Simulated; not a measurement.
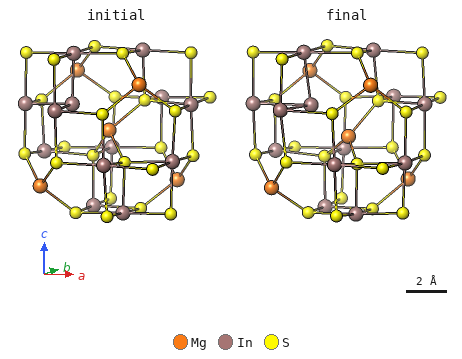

The structure of a defect cell of composition Mg8In17S31 (cell charge −1) before (left) and after (right) a relaxation, at one scale.

Style: ball-and-stick. Shown: the atoms within 5.8 Å of the atom that moves most (axes of the cell of the calculation (origin shifted)), slightly off an axis.

Theory: DFT, PBEsol, PAW, plane waves. (plane-wave cutoff 420 eV; k-point mesh 1 × 1 × 1; mesh shifted by (0.25, 0.25, 0.25); no spin polarisation; atoms relaxed in a fixed cell; force threshold 0.03 eV/Å; at most 80 steps)

What changed between the two?

After 6 accepted moves (7 points after the start) the energy has fallen by 1.685 eV per cell of the calculation. The largest force component goes from 1.5 to 0.018 eV/Å. The line search rejected the trial step at point 6 of the run. A Mg atom moves most: 0.59 Å along [1 1 −1]. By element the largest moves are Mg 0.59 Å, In 0.44 Å, S 0.38 Å. The lattice vectors keep their values. Some distances before and after: In–In 2.593 → 3.000 Å, In–In 2.611 → 2.992 Å, In–S 2.629 → 2.858 Å, In–S 2.581 → 2.795 Å. Among the angles between lasting bonds that change: In–In–In 93.4° → 69.7°, In–In–S 178.1° → 166.2°, In–In–In 93.5° → 82.9°. Cost: 24 s on 1 × NVIDIA H100 80GB HBM3 with 2 threads of AMD EPYC 7R13 Processor, peak memory 1.4 GiB.

Limits of the set-up: the cell is charged, on a uniform background, and energies carry no finite-size correction.
